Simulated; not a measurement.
Run report: W₂Au, geometry relaxation (part 1 of 2)

- system: W₂Au (P6/mmm, 3 atoms in the cell)
- method: DFT PBE, scalar-relativistic, plane waves, PAW, no spin polarisation

The structure was made by swapping elements on the sites of another compound; it need not be a known phase. It belongs to a series of runs on one base structure; here: ThCu2 type (P6/mmm, No. 191). Figures and captions count atoms from 1; the log counts them from 0 in places.

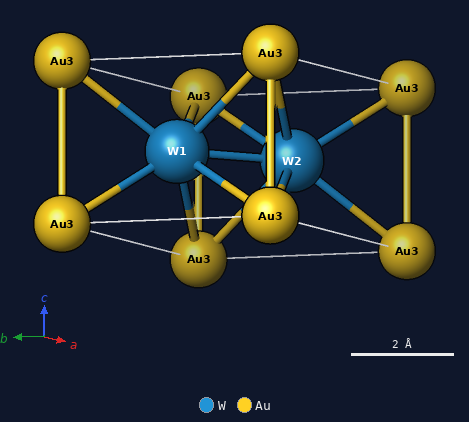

*The starting structure (ball-and-stick view of the cell of the calculation, seen at an oblique angle; atoms are numbered from 1 in the order of the input).*

Near neighbours in the crystal (not all of them lie inside the picture): W has 6 Au at 2.90 Å and 3 W at 2.40 Å; Au has 2 Au at 3.28 Å and 12 W at 2.90 Å.

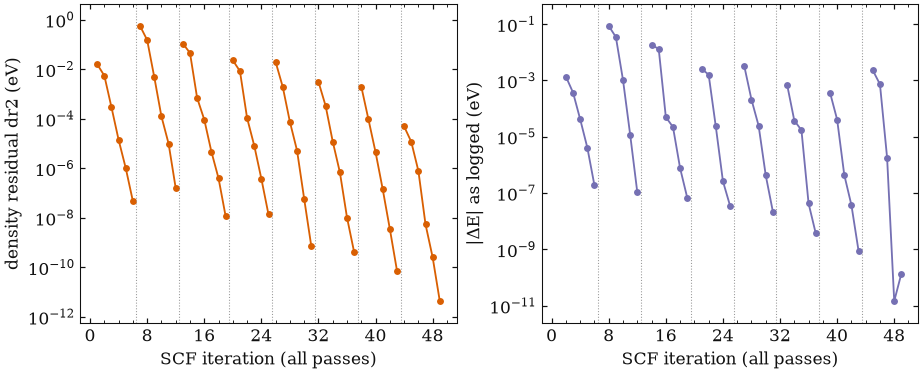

*Convergence of the self-consistent field: density residual dr2 and size of the energy change against the SCF iteration. The dotted lines part the SCF passes of the relaxation: geometry steps, rejected trials and re-solves on a re-selected basis.*

The 8 passes take 6 to 7 iterations each, 49 in all.

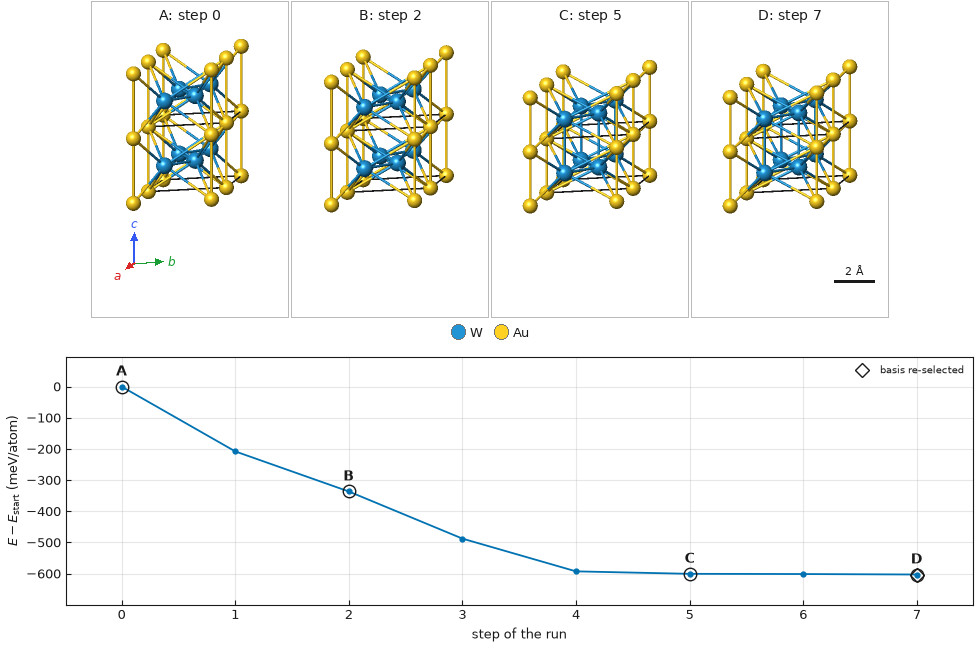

*Frames of the relaxation (ball-and-stick view of the cell of the calculation, repeated 2 × 1 × 2, seen slightly off an axis) above the curves, on which the letters mark them (the first geometry is step 0 here and step 1 in the log).*

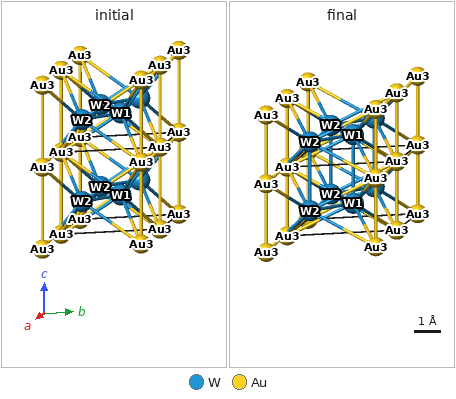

*Before (left) and after (right) the relaxation, at one scale (ball-and-stick view of the cell of the calculation, repeated 2 × 1 × 2, seen slightly off an axis).*

After 6 geometry steps the energy has fallen by 601 meV per atom. All forces vanish by symmetry, so only the cell relaxes. The pressure goes from 25.58 to 0.25 GPa. The atoms keep their places relative to the cell (all moves are under 0.005 Å). The drawn cell changes as follows: a = b 4.153 → 4.605 Å (+10.9 %), c 3.278 → 2.748 Å (−16.2 %); the volume changes by +3.1 %. Among the contacts that change: W1–W1 3.278 → 2.748 Å, Au3–Au3 3.278 → 2.748 Å, W1–W2 2.398 → 2.659 Å, W1–Au3 2.904 → 2.993 Å. The space group stays P6/mmm (No. 191). A last SCF at the same geometry on a re-selected plane-wave basis shifts the energy by −1.5 meV per atom. (Atoms are counted from 1 in the order of the input.)

The input and output of the run follow.

### Input
```yaml
crystal:
  lattice:
    - [4.1526568997, 0.0, 0.0]
    - [-2.0763284498, 3.5963063684, 0.0]
    - [0.0, 0.0, 3.2784136715]
  atoms:
    - { symbol: W, position: [0.3333333333, 0.6666666667, 0.5] }
    - { symbol: W, position: [0.6666666667, 0.3333333333, 0.5] }
    - { symbol: Au, position: [0.0, 0.0, 0.0] }
basis:
  ecutwfc: 420
kpoints:
  mp_grid: { grid: [6, 6, 6] }
hamiltonian:
  xc: pbe
scf:
  occupations: { method: gaussian, width: 0.1 }
  lower_state_search: "off"
output:
  forces: true
  stress: true
  eigenvalues: true
relax:
  adjacent_minimum: "off"
  f_tol: 0.04
  max_steps: 70
  cell: { stress_tol: 0.4 }
```

Run as:
```bash
dft run input.yaml --threads 1 --pin off --max-ram 2560MiB --backend cpu --events-out ev --progress --plain --runs-dir out
```

### Log
```
Engine: dft, x86_64-unknown-linux-gnu
Pseudopotentials: kind: paw
Pseudopotential: W, paw, valence charge 14, recommended cutoff 420 eV (normal), W.paw
Pseudopotential: Au, paw, valence charge 19, recommended cutoff 420 eV (normal), Au.paw
Functional definition: PBE
  parameter kappa = 0.804
  parameter beta = 0.06672455060314922
  exchange = pbe_x(kappa = kappa, mu = beta*pi^2/3)
  correlation = pbe_c(beta = beta)
Crystal: 3 atoms, lattice volume = 48.961 Å³
Basis set: ecut = 420 eV, 953 PW (Γ), exchange–correlation on 60×60×48 points (8 copies of the dense FFT grid, shifted against one another)
Bands: 29, of which v1, the nominal top of the filled ones, is band 24 counted from 1 (23 counted from 0)
Symmetry: 24 space group operations
Space group: P6/mmm (ITA 191), of the structure as read, at distance tolerance 3.7e-5 Å
k-points: 28 of 216
Non-local potential: W, projectors of the file, l = 0: 3, l = 1: 2, l = 2: 2, l = 3: 1
Non-local potential: Au, projectors of the file, l = 0: 3, l = 1: 2, l = 2: 2, l = 3: 1
PAW form: soft (Blöchl's): semilocal exchange-correlation on the pseudo side does not see the compensation charge
PAW one-centre angular grid: W, 590 points (default); XC on 64 Gauss nodes
PAW one-centre angular grid: Au, 590 points (default); XC on 64 Gauss nodes
Initial density: superposition of atomic densities (neutral atoms: chi_scale 0, normalization atom), corrected by the library's trained network
Initial wavefunctions: pseudopotential atomic-orbital guess
Functional: x = pbe(κ = 0.804, μ = 0.2195149727645171), c = pbe(β = 0.06672455060314922)
SCF iter   1: F=—  HF=-33915.657468 eV  |F-HF|=—  |Δ(HF+E_count)|=         —  Δρ=8.31e-3  dr2=1.59e-2  ethr=1.77e-3  ⟨swp⟩=5.1  Hψ=2885  notcnv=0
preconditioner: auto → Kerker (q_TF=auto, 2.710 Å⁻¹)  [metal: Δε(μ)=0.032 eV  Ē_g=6.725 eV  σ=0.100 eV  W_gap=0.18  n_scr=20 (ndim 8)  ℏωp=25.5 eV  f_vac=0.000  D(μ)=2.29/eV (n_scr^D=20)]
SCF iter   2: F=—  HF=-33915.658837 eV  |F-HF|=—  |Δ(HF+E_count)|=   1.37e-3  Δρ=4.68e-3  dr2=5.49e-3  ethr=3.38e-5  ⟨swp⟩=2.1  Hψ=1174  notcnv=0
SCF iter   3: F=—  HF=-33915.659207 eV  |F-HF|=—  |Δ(HF+E_count)|=   3.70e-4  Δρ=6.62e-4  dr2=2.90e-4  ethr=1.17e-5  ⟨swp⟩=2.0  Hψ=1082  notcnv=0
SCF iter   4: F=—  HF=-33915.659165 eV  |F-HF|=—  |Δ(HF+E_count)|=   4.18e-5  Δρ=1.44e-4  dr2=1.40e-5  ethr=6.18e-7  ⟨swp⟩=2.0  Hψ=1095  notcnv=0
SCF iter   5: F=—  HF=-33915.659169 eV  |F-HF|=—  |Δ(HF+E_count)|=   4.13e-6  Δρ=3.91e-5  dr2=1.01e-6  ethr=2.97e-8  ⟨swp⟩=2.0  Hψ=1087  notcnv=0
SCF iter   6: F=-33915.659169 eV  HF=-33915.659169 eV  |F-HF|=1.41e-8  |Δ(HF+E_count)|=   1.87e-7  Δρ=1.01e-5  dr2=4.68e-8  ethr=2.13e-10  ⟨swp⟩=7.0  Hψ=3374  notcnv=0
SCF 1 converged in 6 iterations: F = -33915.659169 eV  dr2 = 4.68e-8
  greatest PAW one-centre occupation: 1.000 electrons in one spin orbital (limit 2), on the Au atom at site 2 (counted from 0), in its partial waves of l = 0
relax step   1: F+E_penalty+E_count = -33915.65916923 eV  Δ(F+E_penalty+E_count) = +0.000e0 eV  max|allowed force component| = 7.401e-17 eV/Å  Δτ_max = 0.0000 Å  P = +25.584 GPa  Ω = 48.961 Å³  (6 SCF iters, dr2 threshold 1.00e-7 eV, accepted)
Crystal: 3 atoms, lattice volume = 53.720 Å³
Basis set: ecut = 420 eV, 1025 PW (Γ), exchange–correlation on 60×60×48 points (8 copies of the dense FFT grid, shifted against one another)
Initial density: handed on by an earlier stage of this run
Initial wavefunctions: those handed on with the density
iter 1 solved again at ethr=1.19e-3 eV; its pass at ethr=3.10e-3 eV (dr2=5.60e-1 eV) is discarded
SCF iter   1: F=—  HF=-33916.404917 eV  |F-HF|=—  |Δ(HF+E_count)|=         —  Δρ=2.22e-2  dr2=5.62e-1  ethr=1.19e-3  ⟨swp⟩=1.0  Hψ=4354  notcnv=0
preconditioner: auto → Kerker (q_TF=auto, 2.668 Å⁻¹)  [metal: Δε(μ)=0.026 eV  Ē_g=6.270 eV  σ=0.100 eV  W_gap=0.14  n_scr=20 (ndim 8)  ℏωp=24.3 eV  f_vac=0.000  D(μ)=3.33/eV (n_scr^D=32)]
SCF iter   2: F=—  HF=-33916.318567 eV  |F-HF|=—  |Δ(HF+E_count)|=   8.64e-2  Δρ=1.09e-2  dr2=1.51e-1  ethr=1.19e-3  ⟨swp⟩=2.0  Hψ=898  notcnv=0
SCF iter   3: F=—  HF=-33916.283782 eV  |F-HF|=—  |Δ(HF+E_count)|=   3.48e-2  Δρ=2.31e-3  dr2=4.74e-3  ethr=3.21e-4  ⟨swp⟩=1.2  Hψ=1050  notcnv=0  defer=6
SCF iter   4: F=—  HF=-33916.282754 eV  |F-HF|=—  |Δ(HF+E_count)|=   1.03e-3  Δρ=5.87e-4  dr2=1.24e-4  ethr=1.01e-5  ⟨swp⟩=2.0  Hψ=1098  notcnv=0  defer=6
SCF iter   5: F=—  HF=-33916.282742 eV  |F-HF|=—  |Δ(HF+E_count)|=   1.20e-5  Δρ=1.32e-4  dr2=9.92e-6  ethr=2.64e-7  ⟨swp⟩=2.0  Hψ=1335  notcnv=0  defer=6
SCF iter   6: F=-33916.282742 eV  HF=-33916.282742 eV  |F-HF|=6.79e-9  |Δ(HF+E_count)|=   1.08e-7  Δρ=2.22e-5  dr2=1.57e-7  ethr=6.38e-10  ⟨swp⟩=6.5  Hψ=3823  notcnv=0
SCF 2 converged in 6 iterations: F = -33916.282742 eV  dr2 = 1.57e-7
relax step   2: F+E_penalty+E_count = -33916.28274250 eV  Δ(F+E_penalty+E_count) = -6.236e-1 eV  max|allowed force component| = 1.665e-16 eV/Å  Δτ_max = 0.0000 Å  P = -1.827 GPa  Ω = 53.720 Å³  energy of the carried Pulay correction = -1.863e-3 eV  (6 SCF iters, dr2 threshold 3.00e-7 eV, accepted)
Crystal: 3 atoms, lattice volume = 52.628 Å³
iter 1 solved again at ethr=2.29e-4 eV; its pass at ethr=3.10e-3 eV (dr2=1.08e-1 eV) is discarded
SCF iter   1: F=—  HF=-33916.700067 eV  |F-HF|=—  |Δ(HF+E_count)|=         —  Δρ=1.62e-2  dr2=1.09e-1  ethr=2.29e-4  ⟨swp⟩=1.0  Hψ=4138  notcnv=0
preconditioner: auto → Kerker (q_TF=auto, 2.677 Å⁻¹)  [metal: Δε(μ)=0.059 eV  Ē_g=6.101 eV  σ=0.100 eV  W_gap=0.32  n_scr=20 (ndim 8)  ℏωp=24.5 eV  f_vac=0.000  D(μ)=1.33/eV (n_scr^D=8)]
SCF iter   2: F=—  HF=-33916.682036 eV  |F-HF|=—  |Δ(HF+E_count)|=   1.80e-2  Δρ=9.79e-3  dr2=4.55e-2  ethr=2.29e-4  ⟨swp⟩=1.0  Hψ=812  notcnv=0
SCF iter   3: F=—  HF=-33916.668766 eV  |F-HF|=—  |Δ(HF+E_count)|=   1.33e-2  Δρ=1.43e-3  dr2=6.93e-4  ethr=9.67e-5  ⟨swp⟩=2.2  Hψ=1045  notcnv=0
SCF iter   4: F=—  HF=-33916.668716 eV  |F-HF|=—  |Δ(HF+E_count)|=   4.99e-5  Δρ=3.20e-4  dr2=9.22e-5  ethr=1.47e-6  ⟨swp⟩=2.4  Hψ=1259  notcnv=0
SCF iter   5: F=—  HF=-33916.668694 eV  |F-HF|=—  |Δ(HF+E_count)|=   2.23e-5  Δρ=7.98e-5  dr2=4.67e-6  ethr=1.96e-7  ⟨swp⟩=2.1  Hψ=1147  notcnv=0
SCF iter   6: F=—  HF=-33916.668693 eV  |F-HF|=—  |Δ(HF+E_count)|=   7.66e-7  Δρ=2.77e-5  dr2=3.93e-7  ethr=9.94e-9  ⟨swp⟩=2.0  Hψ=1118  notcnv=0
SCF iter   7: F=-33916.668693 eV  HF=-33916.668693 eV  |F-HF|=2.90e-9  |Δ(HF+E_count)|=   6.84e-8  Δρ=5.64e-6  dr2=1.13e-8  ethr=6.38e-10  ⟨swp⟩=4.6  Hψ=2761  notcnv=0
SCF 3 converged in 7 iterations: F = -33916.668693 eV  dr2 = 1.13e-8
relax step   3: F+E_penalty+E_count = -33916.66869275 eV  Δ(F+E_penalty+E_count) = -3.860e-1 eV  max|allowed force component| = 1.419e-16 eV/Å  Δτ_max = 0.0000 Å  P = -1.880 GPa  Ω = 52.628 Å³  energy of the carried Pulay correction = -1.519e-3 eV  (7 SCF iters, dr2 threshold 3.00e-7 eV, accepted)
Crystal: 3 atoms, lattice volume = 51.484 Å³
Basis set: ecut = 420 eV, 987 PW (Γ), exchange–correlation on 60×60×48 points (8 copies of the dense FFT grid, shifted against one another)
iter 1 solved again at ethr=4.89e-5 eV; its pass at ethr=3.10e-3 eV (dr2=2.30e-2 eV) is discarded
SCF iter   1: F=—  HF=-33917.126400 eV  |F-HF|=—  |Δ(HF+E_count)|=         —  Δρ=8.60e-3  dr2=2.30e-2  ethr=4.89e-5  ⟨swp⟩=1.3  Hψ=4263  notcnv=0
preconditioner: auto → Resta (q_TF=auto, 2.687 Å⁻¹)  ε∞=16.8  [insulator: Δε(μ)=0.141 eV  Ē_g=6.243 eV  σ=0.100 eV  W_gap=0.67  n_scr=20 (ndim 8)  ℏωp=24.8 eV  f_vac=0.000  D(μ)=0.90/eV (n_scr^D=6)  ε∞_Penn≈16.8]
SCF iter   2: F=—  HF=-33917.123768 eV  |F-HF|=—  |Δ(HF+E_count)|=   2.63e-3  Δρ=5.08e-3  dr2=8.37e-3  ethr=4.89e-5  ⟨swp⟩=1.0  Hψ=812  notcnv=0
SCF iter   3: F=—  HF=-33917.122172 eV  |F-HF|=—  |Δ(HF+E_count)|=   1.60e-3  Δρ=4.69e-4  dr2=1.07e-4  ethr=1.78e-5  ⟨swp⟩=2.1  Hψ=1029  notcnv=0
SCF iter   4: F=—  HF=-33917.122149 eV  |F-HF|=—  |Δ(HF+E_count)|=   2.32e-5  Δρ=1.54e-4  dr2=8.24e-6  ethr=2.28e-7  ⟨swp⟩=2.1  Hψ=1152  notcnv=0
SCF iter   5: F=—  HF=-33917.122149 eV  |F-HF|=—  |Δ(HF+E_count)|=   2.64e-7  Δρ=2.32e-5  dr2=3.77e-7  ethr=1.75e-8  ⟨swp⟩=2.1  Hψ=1160  notcnv=0
SCF iter   6: F=-33917.122149 eV  HF=-33917.122149 eV  |F-HF|=5.33e-9  |Δ(HF+E_count)|=   3.54e-8  Δρ=4.70e-6  dr2=1.36e-8  ethr=6.38e-10  ⟨swp⟩=5.0  Hψ=2979  notcnv=0
the search or the solves at the SCF's close seem to have found levels that the self-consistency loop had missed (the run counts 1). By its estimate they hold under 1e-12 electrons; where the run keeps them, the occupations were computed again with them
SCF 4 converged in 6 iterations: F = -33917.122149 eV  dr2 = 1.36e-8
  greatest PAW one-centre occupation: 1.001 electrons in one spin orbital (limit 2), on the Au atom at site 2 (counted from 0), in its partial waves of l = 0
relax step   4: F+E_penalty+E_count = -33917.12214879 eV  Δ(F+E_penalty+E_count) = -4.535e-1 eV  max|allowed force component| = 7.401e-17 eV/Å  Δτ_max = 0.0000 Å  P = -1.137 GPa  Ω = 51.484 Å³  energy of the carried Pulay correction = -1.145e-3 eV  (6 SCF iters, dr2 threshold 3.00e-7 eV, accepted)
Crystal: 3 atoms, lattice volume = 50.231 Å³
Basis set: ecut = 420 eV, 963 PW (Γ), exchange–correlation on 60×60×48 points (8 copies of the dense FFT grid, shifted against one another)
iter 1 solved again at ethr=4.17e-5 eV; its pass at ethr=3.10e-3 eV (dr2=1.96e-2 eV) is discarded
```

Time and hardware: the PBE cell relaxation behind this (3 atoms in its input) took 8.8 s on one thread of Intel Xeon 6975P-C (Granite Rapids), with a peak memory of 0.38 GiB. The host was shared, and the program was a development build.
